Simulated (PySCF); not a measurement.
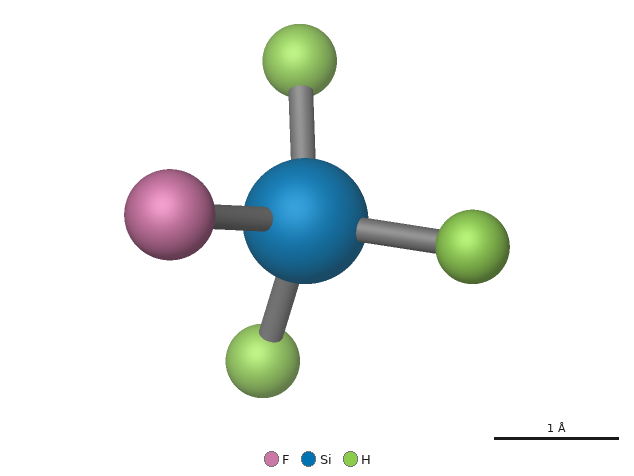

Ball-and-stick drawing of a structure.

The geometry was computed by an optimisation with PBE0-D3(BJ)/def2-SVP. No frequency run is at hand to confirm it as a minimum.

Identify the structure.

It has 5 atoms: 1 fluorine, 3 hydrogen and 1 silicon (FH3Si). SMILES: `F[SiH3]`. Among its groups: Si–H bond. The point group is C3v. Coordination: 1 Si tetrahedral.

Cost: the PBE0-D3(BJ)/def2-SVP geometry optimisation behind this (5 atoms in its input) needed 1.8 s on one thread of Arm Neoverse V2, with a peak memory of 0.26 GiB. The host was shared with other jobs, which can slow a run.
